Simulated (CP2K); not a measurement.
**PM3 run of KI (Potassium Iodide)**

What is the vertical singlet–triplet gap of KI (Potassium Iodide) at PM3? 

The calculation is run with CP2K 2026.2.

16 further runs of the same task are left out: 12 that didn't finish, 4 set aside as unsound or not needed.

### 1 The molecule

KI has 2 atoms, charge 0, and is taken as a singlet. SMILES: `[K][I]`. Geometry: the measured bond length.

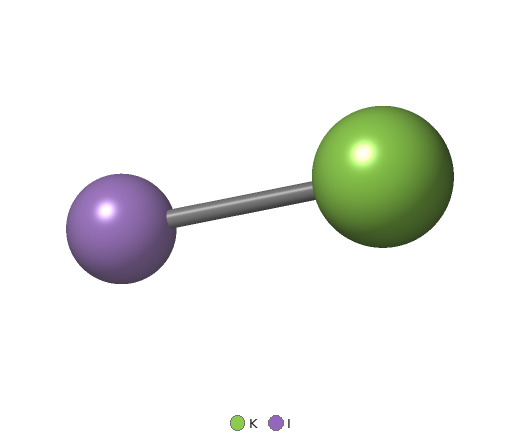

The structure, seen from a chosen angle (potassium green, iodine purple).

### 2 A single-point energy at PM3

File mol.inp:

```
&FORCE_EVAL
 METHOD Quickstep
 &DFT
  ! Quickstep
  &QS
   METHOD PM3
   EPS_DEFAULT 1.0E-10
   &SE
    &COULOMB
     CUTOFF [angstrom] 50
     RC_RANGE [angstrom] 0
    &END COULOMB
    &EXCHANGE
     CUTOFF [angstrom] 50
     RC_RANGE [angstrom] 0
    &END EXCHANGE
   &END SE
  &END QS
  ! no periodic images
  &POISSON
   PERIODIC NONE
   POISSON_SOLVER ANALYTIC
  &END POISSON
  &SCF
   SCF_GUESS ATOMIC
   EPS_SCF 1.0E-06
   MAX_SCF 80
   ADDED_MOS 4
   &DIAGONALIZATION
    ALGORITHM STANDARD
   &END DIAGONALIZATION
   &MIXING
    METHOD DIRECT_P_MIXING
    ALPHA 0.4
   &END MIXING
  &END SCF
  &PRINT
   &MOMENTS
    PERIODIC F
    REFERENCE COM
    MAX_MOMENT 1
   &END MOMENTS
   &MO ON
    ENERGIES T
    OCCUPATION_NUMBERS T
    NDIGITS 6
    &EACH
     QS_SCF 0
    &END EACH
    ADD_LAST NUMERIC
   &END MO
   &HIRSHFELD OFF
   &END HIRSHFELD
  &END PRINT
 &END DFT
 &SUBSYS
  &CELL
   ABC 8 8 11
   PERIODIC NONE
  &END CELL
  &COORD
   UNIT bohr
   K      0.0000000     0.0000000     0.0000000
   I      0.0000000     0.0000000     5.7595904
  &END COORD
  &TOPOLOGY
   &CENTER_COORDINATES
   &END CENTER_COORDINATES
  &END TOPOLOGY
 &END SUBSYS
&END FORCE_EVAL

&GLOBAL
 PROJECT mol
 RUN_TYPE ENERGY
 PRINT_LEVEL MEDIUM
&END GLOBAL
```

Launch:

```bash
$ OMP_NUM_THREADS=1 cp2k.psmp -i mol.inp > mol.out 2>&1
```

Output:

```text
CP2K| version string:                                       CP2K version 2026.2
[...]
 GLOBAL| Method name                                                        CP2K
[...]
 GLOBAL| Run type                                                         ENERGY
[...]
                             - Atoms:                                          2
[...]
                             - Spherical basis functions:                      8
[...]
 Number of electrons:                                                          8
[...]
     1 P_Mix/Diag. 0.40E+00    0.0     0.24926073       -10.4767806540 -1.05E+01
[...]
    18 DIIS/Diag.  0.83E-07    0.0     0.00000033       -10.8830903320 -9.68E-11
  *** SCF run converged in    18 steps ***
  Core-core repulsion energy [eV]:                             26.99027124138991
  Core Hamiltonian energy [eV]:                              -539.38975018274880
  Two-electron integral energy [eV]:                          432.51106074246269
  Electronic energy [eV]:                                    -323.13421981151743
  Total energy [eV]:                                         -296.14394857012752
  Atomic reference energy [eV]:                               294.45946179942166
  Heat of formation [kcal/mol]:                               -38.84519082576164
[...]
 SE_DIPOLE| Moment [Debye]          0.00000000       0.00000000      12.02912178
 SE_DIPOLE| Derivative [a.u.]       0.00000000       0.00000000       0.00000000
 ENERGY| Total FORCE_EVAL ( QS ) energy [hartree]            -10.883090332018332
[...]
```

It took 0.26 s on 1 thread of Arm Neoverse V1, shared host.

### 3 The triplet

File molecule.inp:

```
&GLOBAL
  PROJECT_NAME molecule
  RUN_TYPE ENERGY
  PRINT_LEVEL MEDIUM
&END GLOBAL

&FORCE_EVAL
  METHOD QS
  &DFT
    CHARGE 0
    MULTIPLICITY 3
    UNRESTRICTED_KOHN_SHAM T
    &QS
      METHOD PM3
      EPS_DEFAULT 1.0E-10
      &SE
        &COULOMB
          CUTOFF [angstrom] 50
          RC_RANGE [angstrom] 0
        &END COULOMB
        &EXCHANGE
          CUTOFF [angstrom] 50
          RC_RANGE [angstrom] 0
        &END EXCHANGE
      &END SE
    &END QS
    &POISSON
      PERIODIC NONE
      POISSON_SOLVER ANALYTIC
    &END POISSON
    &SCF
      SCF_GUESS ATOMIC
      EPS_SCF 1.0E-06
      MAX_SCF 80
      ADDED_MOS 4
      &DIAGONALIZATION
        ALGORITHM STANDARD
      &END DIAGONALIZATION
      &MIXING
        METHOD DIRECT_P_MIXING
        ALPHA 0.4
      &END MIXING
    &END SCF
    &PRINT
      &MOMENTS
        PERIODIC F
        REFERENCE COM
        MAX_MOMENT 1
      &END MOMENTS
      &MO ON
        ENERGIES T
        OCCUPATION_NUMBERS T
        NDIGITS 6
        &EACH
          QS_SCF 0
        &END EACH
        ADD_LAST NUMERIC
      &END MO
      &HIRSHFELD OFF
      &END HIRSHFELD
    &END PRINT
  &END DFT
  &SUBSYS
    &CELL
      ABC [angstrom] 8 8 11
      PERIODIC NONE
    &END CELL
    &COORD
      UNIT bohr
      K      0.0000000     0.0000000     0.0000000
      I      0.0000000     0.0000000     5.7595904
    &END COORD
    &TOPOLOGY
      &CENTER_COORDINATES
      &END CENTER_COORDINATES
    &END TOPOLOGY
  &END SUBSYS
&END FORCE_EVAL
```

Launch:

```bash
$ OMP_NUM_THREADS=1 cp2k.psmp -i molecule.inp -o molecule.out
```

Output:

```text
CP2K| version string:                                       CP2K version 2026.2
[...]
 GLOBAL| Method name                                                        CP2K
[...]
 GLOBAL| Run type                                                         ENERGY
[...]
 *** WARNING in qs_environment.F:2210 :: More added MOs requested than     ***
 *** available. The full set of unoccupied MOs will be used. Use           ***
 *** 'ADDED_MOS -1' to always use all available MOs and to get rid of this ***
[...]
                             - Atoms:                                          2
[...]
                             - Spherical basis functions:                      8
[...]
 Number of electrons:                                                          5
[...]
     1 P_Mix/Diag. 0.40E+00    0.0     0.87500000       -10.4767806540 -1.05E+01
[...]
    15 DIIS/Diag.  0.18E-06    0.0     0.00000085       -10.7386414384 -1.70E-12
  *** SCF run converged in    15 steps ***
  Core-core repulsion energy [eV]:                             26.99027124138991
  Core Hamiltonian energy [eV]:                              -499.03953505339877
  Two-electron integral energy [eV]:                          359.67193906869545
  Electronic energy [eV]:                                    -319.20356551905104
  Total energy [eV]:                                         -292.21329427766113
  Atomic reference energy [eV]:                               294.45946179942166
  Heat of formation [kcal/mol]:                                51.79785767795125
[...]
 SE_DIPOLE| Moment [Debye]          0.00000000       0.00000000      -0.10567452
 SE_DIPOLE| Derivative [a.u.]       0.00000000       0.00000000       0.00000000
 ENERGY| Total FORCE_EVAL ( QS ) energy [hartree]            -10.738641438379306
[...]
```

It took 0.28 s on 1 thread of Arm Neoverse V1, shared host.

### 4 Summary of results

At PM3:

| quantity | value |
| --- | --- |
| singlet: total energy | -10.88309 Eh |
| singlet: dipole moment | 12.03 D |
| singlet: HOMO energy | -6.10 eV |
| singlet: LUMO energy | -0.63 eV |
| singlet: HOMO–LUMO gap | 5.47 eV |
| singlet: heat of formation | -38.8 kcal/mol |
| triplet: total energy | -10.73864 Eh |
| triplet: dipole moment | 0.11 D |
| triplet: HOMO energy (highest over α and β) | -4.16 eV |
| triplet: LUMO energy (lowest over α and β) | -3.92 eV |
| triplet: heat of formation | 51.8 kcal/mol |
| vertical energy of the triplet above the singlet | 3.931 eV |

What this shows: At this shape the triplet lies 3.93 eV (91 kcal/mol) above the singlet.
